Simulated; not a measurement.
## Spin Hall response of 1 ML Ni on Rh(111), hcp site, 2 substrate layers

Wanted: a Wannier model of 1 ML Ni on Rh(111), hcp site, 2 substrate layers with spin–orbit coupling and its spin Hall conductivity.

Program: an electronic-structure code. Level of theory: PBE with U = 8 eV on Rh, plane waves, spinors with spin–orbit coupling; Wannier interpolation. Results are calculated unless marked as measured.

## (1) Set-up

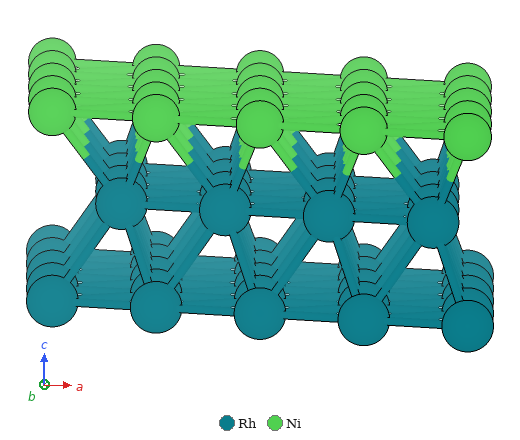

The cell as given, nearly edge on (rhodium blue, nickel green). 4×4×1 cells are drawn. Some periodic images of atoms are drawn too.

The cell holds 3 atoms: 2 Rh and 1 Ni. Cell: a = 2.684 Å, b = 2.684 Å, c = 18.257 Å, α = 90.0°, β = 90.0°, γ = 120.0°. pseudomorphic film on a typed substrate lattice, hard-sphere layer spacings, unrelaxed, 14 A of vacuum. Vacuum lies along c.

 

## (2) The state with spin–orbit coupling

Without spin–orbit coupling the anomalous Hall conductivity of a collinear magnet vanishes, so the run uses two-component states. It also sets the energy scale for the windows of the Wannier step. With the coupling on, the direction of the moments lowers the symmetry and decides which components may be finite. A path through the zone is solved too, as a test for the model.

Starting order: parallel moments, majority spin along (0.00, 0.00, 1.00).

Input file input.yaml:

```yaml
crystal:
  lattice:
    - [2.683965, 0.0, 0.0]
    - [-1.341983, 2.324382, 0.0]
    - [0.0, 0.0, 18.256736]
  atoms:
    - { symbol: Rh, position: [0.0, 0.0, 0.38342] }
    - { symbol: Rh, position: [0.666667, 0.333333, 0.503455] }
    - { symbol: Ni, position: [0.0, 0.0, 0.61658], spin: 1.0, spin_axis: [0.0, 0.0, 1.0] }
kpoints:
  mp_grid: { grid: [7, 7, 1], shift: [0.5, 0.5, 0.0] }
  band_path:
    path:
      - [0.0, 0.0, 0.0]
      - [0.4999999665, -7.95e-08, 0.0]
      - [0.333333311, 0.3333332762, 0.0]
      - [0.0, 0.0, 0.0]
    npoints: 15
scf:
  occupations: { method: fermi_dirac, width: 0.05 }
  n_extra_bands: 28
  max_iter: 120
hamiltonian:
  xc: pbe
  pseudopotentials: { kind: nc_fr }
  hubbard: { sites: [{ species: Rh, l: d, u_eff: 8.0 }], double_counting: fll }
magnetization:
  noncollinear: true
  spin_orbit: true
basis:
  ecutwfc: 930.0
  xc_grid: 3
output:
  write_bands: true
  eigenvalues: true
checkpoint:
  write: ck
```

Started as:

```
> dft run input.yaml --threads 2 --pin off --max-ram 5120MiB --backend cpu --events-out ev --progress --plain --runs-dir out
```

Numbers of over 12 decimals in the logs are rounded to 6 here.

Output:

```text
Warning: the atoms were moved onto the symmetric positions of the space group found under crystal.symmetry.tolerance 1.0e-5 (fractional; no operation is sought that the atoms, as they stand in a round, miss by more than twice it, and no atom is moved by as much as it), and the run uses the moved positions. Before a round's move an operation carried an atom to 1.79e-6 Å from where it should land, the largest such dist [...]
Warning: basis.ecutwfc = 930 eV is below the records' recommended 1333.357926 eV, and the density's cutoff is lower with it unless basis.ecutrho_ratio is high enough to keep the records' density cutoff: compare with a run at a higher cutoff
Warning: crystal.symmetry: narrowed to the stabiliser of the k-point mesh — unitary ops 3 → 1, anti-unitary 3 → 1; excluded 4 operations that carry a point of the 7×7×1 mesh (shift [0.5, 0.5, 0]) off the mesh (the run samples exactly the mesh kpoints.mp_grid names, as under crystal.symmetry.detect: false, and its converged state has the mesh's symmetry, not the crystal's; ε∞, the Born charges and the force constants  [...]
scf.n_extra_bands = 28 over 52 filled bands (N_el = 52.0): the run solves 80 bands
Engine: dft, x86_64-unknown-linux-gnu
Pseudopotentials: kind: nc_fr
Pseudopotential: Rh, nc_fr, valence charge 17, recommended cutoff 1197.300995 eV (normal), Rh.nc_fr.paw (PseudoDojo's, or run here from an input of PseudoDojo's: the run reads no file of this project's for it)
Pseudopotential: Ni, nc_fr, valence charge 18, recommended cutoff 1333.357926 eV (normal), Ni.nc_fr.paw (PseudoDojo's, or run here from an input of PseudoDojo's: the run reads no file of this project's for it)
Functional definition: PBE
  parameter kappa = 0.804
  parameter beta = 0.066725
  exchange = pbe_x(kappa = kappa, mu = beta*pi^2/3)
  correlation = pbe_c(beta = beta)
Crystal: 3 atoms, lattice volume = 113.896 Å³
Basis set: ecut = 930 eV, 7387 PW (Γ), exchange–correlation on 81×81×576 points (27 copies of the dense FFT grid, shifted against one another)
Bands: 80, of which v1, the nominal top of the filled ones, is band 52 counted from 1 (51 counted from 0)
Symmetry: 1 space group operations + 1 with time reversal
k-points: 28 of 49 (time reversal used)
Projection manifold: j_resolved (fully-relativistic pseudo-atomic orbitals)
Non-local potential: Rh, projectors of the file, l = 0: 2, l = 1: 4, l = 2: 4
Non-local potential: Ni, projectors of the file, l = 0: 2, l = 1: 4, l = 2: 4
Initial density: superposition of atomic densities (neutral atoms: chi_scale 0, normalization atom)
Starting moments: Σ|m| = 1 μB on 1 of 3 sites
Initial wavefunctions: pseudopotential atomic-orbital guess
Functional: x = pbe(κ = 0.804, μ = 0.219515), c = pbe(β = 0.066725)
[...]
SCF iter   6: F=—  HF=-10934.016560 eV  |F-HF|=—  |Δ(HF+E_count)|=   6.86e-3  Δρ=1.59e-2  dr2=2.53e-1  dr2_m=6.23e-2  ethr=3.10e-3  |M|=1.72e0 ∫|m|=1.86e0 μB  |m|>n=4.8e-2 m-floor=4.8e-2 τ_xc=1.0e-3 mc-row=4.8e-2 uncertified=3001  β_m=0.30  ⟨swp⟩=1.7  Hψ=2141  notcnv=0  defer=497
SCF iter   7: F=—  HF=-10934.117013 eV  |F-HF|=—  |Δ(HF+E_count)|=   1.00e-1  Δρ=2.42e-2  dr2=1.69e0  dr2_m=1.05e-1  ethr=4.86e-4  |M|=2.14e0 ∫|m|=2.28e0 μB  |m|>n=3.6e-3 m-floor=3.8e-3 τ_xc=1.9e-3 mc-row=3.8e-3 uncertified=731764  β_m=1.00  ⟨swp⟩=2.1  Hψ=3150  notcnv=0  defer=514
SCF iter   8: F=—  HF=-10934.204009 eV  |F-HF|=—  |Δ(HF+E_count)|=   8.70e-2  Δρ=1.62e-2  dr2=2.36e-1  dr2_m=6.92e-2  ethr=4.86e-4  |M|=2.48e0 ∫|m|=2.64e0 μB  |m|>n=0.0e0 m-floor=0.0e0 τ_xc=3.8e-3 mc-row=0.0e0 uncertified=510  β_m=0.30  ⟨swp⟩=2.1  Hψ=2355  notcnv=0  defer=506
SCF iter   9: F=—  HF=-10934.357945 eV  |F-HF|=—  |Δ(HF+E_count)|=   1.54e-1  Δρ=2.68e-2  dr2=2.48e-1  dr2_m=1.89e-1  ethr=4.53e-4  |M|=2.62e0 ∫|m|=2.79e0 μB  |m|>n=0.0e0 m-floor=0.0e0 τ_xc=4.6e-3 mc-row=0.0e0 uncertified=975  β_m=0.30  ⟨swp⟩=1.3  Hψ=2255  notcnv=0  defer=506
[...]
spin-set hold released at iteration 21 (site moments' squared step at or under half its running peak, from the soft ceiling on): the magnetisation degrees of freedom join the quasi-Newton model from the next iteration; the mixer history was flushed
[...]
SCF iter  36: F=—  HF=-10936.457800 eV  |F-HF|=—  |Δ(HF+E_count)|=   1.12e-2  Δρ=2.94e-3  dr2=5.79e-2  dr2_m=1.85e-3  ethr=3.93e-6  |M|=3.96e0 ∫|m|=4.16e0 μB  |m|>n=0.0e0 m-floor=0.0e0 τ_xc=1.6e-1 mc-row=0.0e0 uncertified=11  β_m=0.14  ⟨swp⟩=3.5  Hψ=3960  notcnv=0  defer=560  recentre
SCF iter  37: F=—  HF=-10936.450560 eV  |F-HF|=—  |Δ(HF+E_count)|=   7.24e-3  Δρ=1.25e-3  dr2=5.20e-3  dr2_m=4.48e-4  ethr=3.93e-6  |M|=4.01e0 ∫|m|=4.19e0 μB  |m|>n=0.0e0 m-floor=0.0e0 τ_xc=1.5e-1 mc-row=0.0e0 uncertified=11  β_m=0.15  ⟨swp⟩=2.5  Hψ=3237  notcnv=0  defer=560
SCF iter  38: F=—  HF=-10936.459132 eV  |F-HF|=—  |Δ(HF+E_count)|=   8.57e-3  Δρ=7.77e-4  dr2=7.39e-4  dr2_m=2.64e-4  ethr=3.93e-6  |M|=3.99e0 ∫|m|=4.19e0 μB  |m|>n=0.0e0 m-floor=0.0e0 τ_xc=1.7e-1 mc-row=0.0e0 uncertified=37  β_m=0.37  ⟨swp⟩=2.8  Hψ=3597  notcnv=0  defer=560
SCF iter  39: F=—  HF=-10936.464722 eV  |F-HF|=—  |Δ(HF+E_count)|=         —  Δρ=1.09e-3  dr2=1.77e-3  dr2_m=4.12e-4  ethr=1.42e-6  |M|=3.99e0 ∫|m|=4.19e0 μB  |m|>n=2.4e-2 m-floor=2.4e-2 τ_xc=1.8e-1 mc-row=2.4e-2 uncertified=5857  β_m=0.37  ⟨swp⟩=3.5  Hψ=4052  notcnv=0  defer=560
SCF iter  40: F=—  HF=-10936.468355 eV  |F-HF|=—  |Δ(HF+E_count)|=   3.63e-3  Δρ=1.15e-3  dr2=5.55e-4  dr2_m=4.48e-4  ethr=1.42e-6  |M|=3.97e0 ∫|m|=4.18e0 μB  |m|>n=1.2e-1 m-floor=1.2e-1 τ_xc=1.9e-1 mc-row=1.2e-1 uncertified=780  β_m=0.69  ⟨swp⟩=3.2  Hψ=3670  notcnv=0  defer=560
SCF iter  41: F=—  HF=-10936.472589 eV  |F-HF|=—  |Δ(HF+E_count)|=   4.23e-3  Δρ=2.34e-3  dr2=1.75e-2  dr2_m=1.11e-3  ethr=1.07e-6  |M|=3.96e0 ∫|m|=4.18e0 μB  |m|>n=5.8e-2 m-floor=5.8e-2 τ_xc=1.9e-1 mc-row=5.8e-2 uncertified=974  β_m=0.41  ⟨swp⟩=3.2  Hψ=3784  notcnv=0  defer=560  recentre
SCF iter  42: F=—  HF=-10936.472445 eV  |F-HF|=—  |Δ(HF+E_count)|=   1.45e-4  Δρ=7.63e-4  dr2=1.39e-3  dr2_m=1.78e-4  ethr=1.07e-6  |M|=3.94e0 ∫|m|=4.15e0 μB  |m|>n=5.8e-2 m-floor=5.8e-2 τ_xc=1.8e-1 mc-row=5.8e-2 uncertified=820  β_m=0.10  ⟨swp⟩=3.2  Hψ=3777  notcnv=0  defer=560
```

The job ended after 20 min (2 threads of Intel Xeon Platinum 8488C (Sapphire Rapids), shared host; peak memory 2.2 GiB).

The run was cut off at its time limit.

## (3) Summary of results

| Quantity | Value |
| --- | --- |
| Hall conductivities | none obtained |

**Reading.** The self-consistent run was stopped at its time limit, so no Wannier model was built.

[Logs and program files are shortened in this print: banners, set-up blocks, solver, clock and traceback lines can be left out without a mark of their own.]

[Logs are printed without paths, hosts, clocks, repeated set-up lines and the standing remarks that a program may print on its own settings, such as how far it seeks lower states.]

[Hosts, paths, dates, database ids (printed as entryN), source tags and the programs' standing remarks are cut or masked in the printed files.]

[Where a cell is said to come from a database of computed structures, the database is the Materials Project.]

[Lattice constants of own cells that a recipe calls measured were typed without a cited source.]
